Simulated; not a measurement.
## Single-point calculation, with input and output: TlAsF4 (part 1 of 2)

- system: TlAsF4 (6 atoms in the cell)
- method: DFT, r2SCAN+rVV10, plane waves, PAW, no spin polarisation

The structure was built on a prototype by a generator; it need not be a known phase. The geometry comes from this level: r2scan-rvv10.

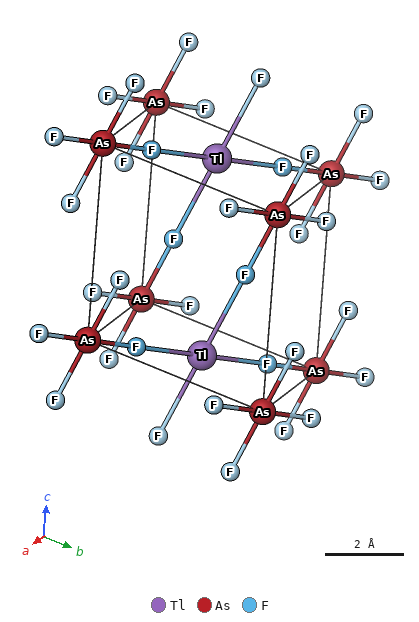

**Figure 1.** The structure (ball-and-stick view of the reduced cell, seen slightly off an axis; neighbours outside the cell are drawn fainter).

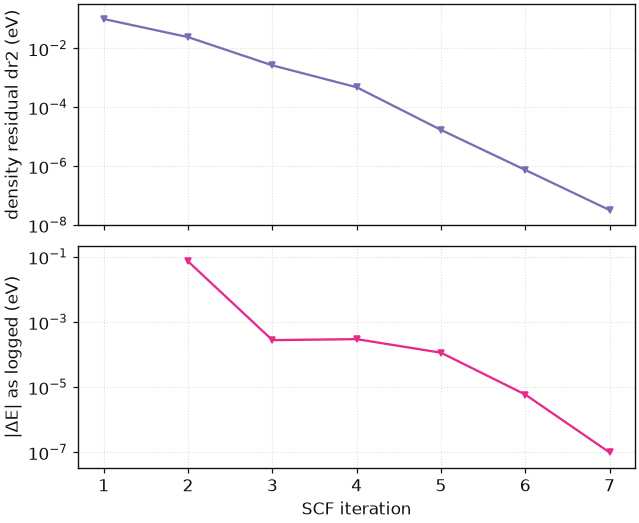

**Figure 2.** Convergence of the self-consistent field: density residual dr2 and size of the energy change against the SCF iteration. The residual falls at every step.

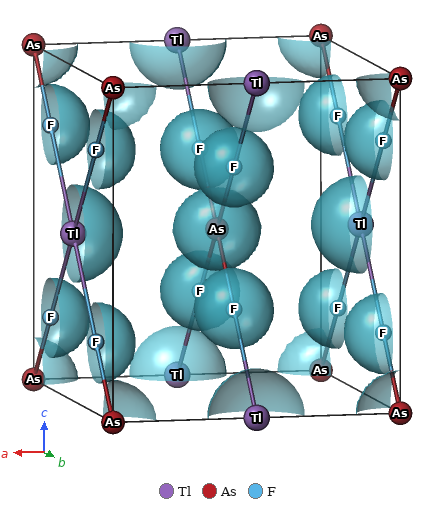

**Figure 3.** Isosurface of the valence charge density (pseudo) at 1 e/Å³ (cyan), seen at an oblique angle. Sticks mark near contacts. The outline is the cell set on symmetry axes. At this value the density breaks into separate islands; it holds about 75 % of the electrons treated as valence (semicore included). It is pinched off along the As–F (1.86 Å) and Tl–F (2.50 Å) contacts. On the grid the lowest density along these lines, outside the cores, is 0.83 e/Å³ (As–F, 1.86 Å) and 0.23 e/Å³ (Tl–F, 2.50 Å). Core electrons are frozen (PAW), so the fields are smoothed inside the atomic spheres.

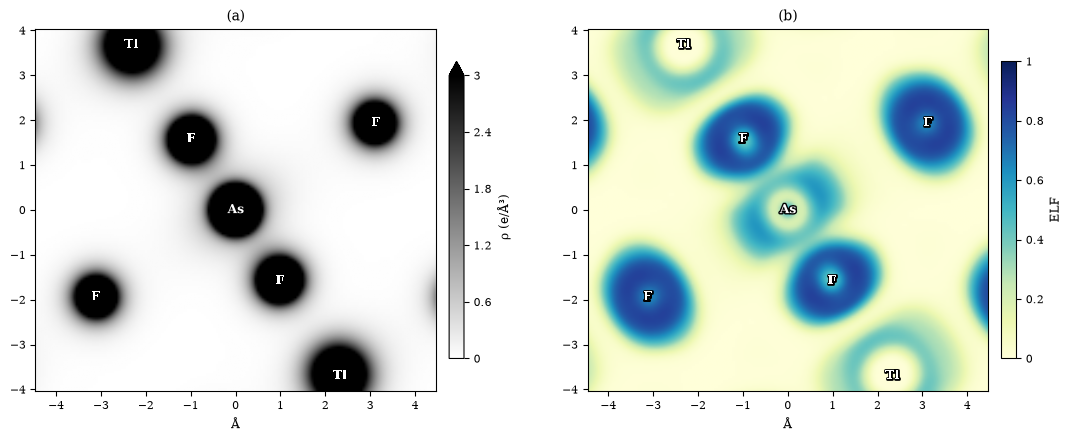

**Figure 4.** (a) valence charge density (pseudo); (b) electron localisation function on the (111) plane of the conventional cell. The section cuts through Tl, As and F sites. As–F (1.86 Å): ρ is about 0.84 e/Å³ halfway; the ELF peaks at about 0.75 between the atoms. Tl–F (2.50 Å): ρ is about 0.27 e/Å³ halfway, with its minimum of 0.23 e/Å³ about 1.4 Å from Tl; the ELF is about 0.10 at the midpoint (a largely ionic contact). Away from the nuclei the density in this plane falls to 0.004 e/Å³ at its lowest.

The input that produced these results follows, with the program's output.

## Input file
```yaml
crystal:
  lattice:
    - [-2.7079358743, 3.0745067876, 3.0905766405]
    - [2.7079358743, -3.0745067876, 3.0905766405]
    - [2.7079358743, 3.0745067876, -3.0905766405]
  atoms:
    - { symbol: Tl, position: [0.0, 0.5, 0.5] }
    - { symbol: As, position: [0.0, 0.0, 0.0] }
    - { symbol: F, position: [0.5729899551, 0.7870659321, 0.785924345] }
    - { symbol: F, position: [0.4270100449, 1.2129343899, 1.214075977] }
    - { symbol: F, position: [0.9988584129, 0.2129340679, -0.214075977] }
    - { symbol: F, position: [0.0011415871, -0.2129343899, 0.214075655] }
kpoints:
  mp_grid: { grid: [8, 8, 8] }
  band_path:
    path:
      - [0.0, 0.0, 0.0]
      - [0.5, 0.5, -0.5]
      - [0.4419277291, 0.5580722709, -0.4419277291]
      - [-0.4419277291, 0.4419277291, 0.4419277291]
      - [0.4974069444, -0.4974069444, 0.4974069444]
      - [0.5025930556, 0.4974069444, -0.4974069444]
      - [0.0, 0.5, 0.0]
      - [0.25, 0.25, 0.25]
      - [0.5, 0.0, 0.0]
    npoints: 1
hamiltonian:
  xc: r2scan
  dispersion: rvv10
scf:
  occupations: { method: fermi_dirac, width: 0.03 }
  n_extra_bands: 5
output:
  forces: true
  stress: true
  eigenvalues: true
  write_density: true
  write_potential: true
  elf: true
  volumetric_format: npy
```

Run as:
```bash
dft run input.yaml --threads 2 --pin off --max-ram 20275MiB --backend cpu --events-out ev --progress --plain --runs-dir out
```

## Log
```
Warning: the atoms were moved onto the symmetric positions of the space group found under crystal.symmetry.tolerance 1.0e-5 (fractional; no operation is sought that the atoms, as they stand in a round, miss by more than twice it, and no atom is moved by as much as it), and the run uses the moved positions. Before a round's move an operation carried an atom to 1.74e-6 Å from where it should land, the largest such distance. Atom 2 (counting from 0) moved farthest, by 8.72e-7 Å; the longest move in fractions of the cell, of whichever atom, is 0.02 of the tolerance, in 1 round. To run the atoms as typed, lower crystal.symmetry.tolerance until the operations that they miss are no longer found, or set crystal.symmetry.detect: false (a key that needs symmetry detection or time reversal refuses this as the deck is read). The positions used, in the order of the run's atom list: position: [0.0, 0.5, 0.5]; position: [0.0, 0.0, 0.0]; position: [0.5729899551, 0.7870657711, 0.785924184]; position: [0.4270100449, 1.2129342289, 1.214075816]; position: [0.9988584129, 0.2129342289, -0.214075816]; position: [0.0011415871, -0.2129342289, 0.21407581600000003];
scf.n_extra_bands = 5 over 28 filled bands (N_el = 56.0): the run solves 33 bands
Engine: dft, x86_64-unknown-linux-gnu
Pseudopotentials: kind: paw
Pseudopotential: Tl, paw, valence charge 13, recommended cutoff 500 eV (meta_gga), Tl.paw
Pseudopotential: As, paw, valence charge 15, recommended cutoff 500 eV (meta_gga), As.paw
Pseudopotential: F, paw, valence charge 7, recommended cutoff 500 eV (meta_gga), F.paw
Functional definition: r2SCAN+rVV10
  parameter k0 = 0.174
  parameter k1 = 0.065
  parameter a1 = 4.9479
  exchange = r2scan_x(k0 = k0, k1 = k1, a1 = a1)
  correlation = r2scan_c + rvv10(11.95, 0.0093)
Crystal: 6 atoms, lattice volume = 102.923 Å³
Basis set: ecut = 500 eV, 2593 PW (Γ), exchange–correlation on 180×180×180 points (64 copies of the dense FFT grid, shifted against one another)
Bands: 33, of which v1, the nominal top of the filled ones, is band 28 counted from 1 (27 counted from 0)
Symmetry: 8 space group operations
Space group: Immm (ITA 71), of the structure as read, at distance tolerance 4.7e-5 Å
k-points: 95 of 512
Non-local potential: Tl, projectors of the file, l = 0: 2, l = 1: 2, l = 2: 2, l = 3: 1
Non-local potential: As, projectors of the file, l = 0: 2, l = 1: 2, l = 2: 3, l = 3: 1
Non-local potential: F, projectors of the file, l = 0: 2, l = 1: 2, l = 2: 1
PAW form: soft (Blöchl's): semilocal exchange-correlation on the pseudo side does not see the compensation charge
rVV10 density: all electrons in the spheres
PAW frozen core: Tl, regenerated for the run's functional (the file was generated under x = pbe(κ = 0.804, μ = 0.2195149727645171), c = pbe(β = 0.06672455060314922))
PAW frozen core: As, regenerated for the run's functional (the file was generated under x = pbe(κ = 0.804, μ = 0.2195149727645171), c = pbe(β = 0.06672455060314922))
PAW frozen core: F, regenerated for the run's functional (the file was generated under x = pbe(κ = 0.804, μ = 0.2195149727645171), c = pbe(β = 0.06672455060314922))
PAW one-centre angular grid: Tl, 590 points (default); XC on 160 Gauss nodes
PAW one-centre angular grid: As, 590 points (default); XC on 160 Gauss nodes
PAW one-centre angular grid: F, 302 points (default); XC on 160 Gauss nodes
Initial density: superposition of atomic densities (neutral atoms: chi_scale 0, normalization atom), corrected by the library's trained network
Initial wavefunctions: pseudopotential atomic-orbital guess
Functional: x = r2scan, c = r2scan + rvv10(b = 11.95, C = 0.0093); τ floored in thin density (d = 2e-4 eV/Å³)
SCF iter   1: F=—  HF=-19555.524805 eV  |F-HF|=—  |Δ(HF+E_count)|=         —  Δρ=1.15e-2  dr2=9.95e-2  dr2_τ=1.52e-1  ethr=1.77e-3  ⟨swp⟩=6.6  Hψ=14138  notcnv=0
preconditioner: auto → none  [metal: Δε(μ)=0.064 eV  Ē_g=15.647 eV  σ=0.030 eV  W_gap=0.45  n_scr=18 (ndim 8)  ℏωp=24.8 eV  f_vac=0.229  D(μ)=0.37/eV (n_scr^D=0)  sad-step TF]
SCF iter   2: F=—  HF=-19555.597355 eV  |F-HF|=—  |Δ(HF+E_count)|=   7.25e-2  Δρ=6.22e-3  dr2=2.41e-2  dr2_τ=1.46e-3  ethr=1.78e-4  ⟨swp⟩=3.0  Hψ=6236  notcnv=0  defer=85
SCF iter   3: F=—  HF=-19555.597631 eV  |F-HF|=—  |Δ(HF+E_count)|=   2.77e-4  Δρ=1.72e-3  dr2=2.64e-3  dr2_τ=1.86e-4  ethr=4.29e-5  ⟨swp⟩=3.0  Hψ=5779  notcnv=0  defer=85
SCF iter   4: F=—  HF=-19555.597334 eV  |F-HF|=—  |Δ(HF+E_count)|=   2.97e-4  Δρ=7.57e-4  dr2=4.76e-4  dr2_τ=4.44e-5  ethr=4.72e-6  ⟨swp⟩=2.1  Hψ=5623  notcnv=0  defer=85
SCF iter   5: F=—  HF=-19555.597220 eV  |F-HF|=—  |Δ(HF+E_count)|=   1.14e-4  Δρ=1.76e-4  dr2=1.69e-5  dr2_τ=2.30e-6  ethr=8.51e-7  ⟨swp⟩=2.0  Hψ=4749  notcnv=0  defer=85
SCF iter   6: F=—  HF=-19555.597226 eV  |F-HF|=—  |Δ(HF+E_count)|=   5.91e-6  Δρ=2.97e-5  dr2=7.35e-7  dr2_τ=6.00e-8  ethr=3.01e-8  ⟨swp⟩=2.0  Hψ=5246  notcnv=0  defer=85
SCF iter   7: F=-19555.597226 eV  HF=-19555.597226 eV  |F-HF|=2.39e-8  |Δ(HF+E_count)|=   9.86e-8  Δρ=6.25e-6  dr2=3.17e-8  dr2_τ=2.76e-9  ethr=1.79e-10  ⟨swp⟩=13.5  Hψ=23571  notcnv=0
SCF 1 converged in 7 iterations: F = -19555.597226 eV  dr2 = 3.17e-8
  greatest PAW one-centre occupation: 1.000 electrons in one spin orbital (limit 2), on the As atom at site 1 (counted from 0), in its partial waves of l = 2
NSCF: frozen V_eff on 9 k-points
SCF converged after 7 iterations
Free energy (F): -19555.597226 eV
Harris-Foulkes:  -19555.597226 eV  (|F-HF|=2.39e-8)
Internal energy: -19555.595950 eV  (E = F + TS)
E sigma→0 (E₀):  -19555.596588 eV
Entropy (-TS):   -0.001276 eV (-0.213 meV/atom)
Fermi energy:    3.841096 eV
--- Per-component energies (eV) ---
  E_band       = -583.409130
  E_kinetic    = 1268.534006
  E_local      = -6200.031413  (includes V_loc(G=0)·N_el)
  E_nonlocal   = -56.650806
  E_hartree    = 2700.129250
  E_xc         = -599.801763
  E_vxc        = -699.554909  (∫ρ·V_xc dr)
  E_paw        = -12857.509955  (= ΣΔE_a)
  E_vpaw       = -346.679711  (= ΣTr[D̂ρ^β])
  E_aug_tail   = 0.002627  (compensation charges beyond the density's cutoff)
  E_vtau       = 50.724456  (kinetic-family band-sum trace: ∫τ·v_τ [+ j·A + Jᵃ·Aᵃ] dr)
  E_ewald      = -3809.724684
  E_core_change = -0.543213  (= ΣΔE_core)
  E_smearing   = -0.001276  (= −TS)
  E_closure    = -0.000000  (closes the sum)
  Σ components = -19555.597226   (vs F -19555.597226, Δ=0.00e0)
--- Forces (eV/Å), atoms counted from 1 ---
  atom   1  Tl     0.00000000     0.00000000     0.00000000
  atom   2  As     0.00000000     0.00000000     0.00000000
  atom   3  F      0.00000000    -0.00404096    -0.00436481
  atom   4  F      0.00000000     0.00404096     0.00436481
  atom   5  F      0.00000000    -0.00404096     0.00436481
  atom   6  F      0.00000000     0.00404096    -0.00436481
  max |Σ_I F_I| component: 3.47e-18 eV/Å
--- Stress (GPa, compression-positive) ---
        0.019712       0.000000       0.000000
        0.000000       0.046610       0.000000
        0.000000       0.000000       0.038601
  P = ⅓ Tr σ = 0.0350 GPa (0.350 kbar)
--- Band table (eV; the first three rows and the last of 95) ---
  k-point 0: bands = ["-33.5116", "-33.4200", "-33.3017", "-33.3016", "-33.2986", "-20.8959", "-20.1713", "-20.1706", "-19.9227", "-8.2447", "-6.7005", "-6.6992", "-6.5961", "-6.5453", "-5.2572", "-3.0835", "-3.0772", "-1.3408", "-0.7065", "-0.6217", "-0.6183", "-0.5337", "-0.3270", "0.2026", "0.2121", "0.9762", "1.0233", "3.3085", "6.5461", "11.2137", "11.2575", "11.4863", "11.8913"]
```

The r2SCAN+rVV10 single point behind this (6 atoms in its input) took 22 s of wall time on 2 threads of AMD EPYC 7R13 (Zen 3), with a peak memory of 1.2 GiB. The host was shared with other jobs. The program was a development build.
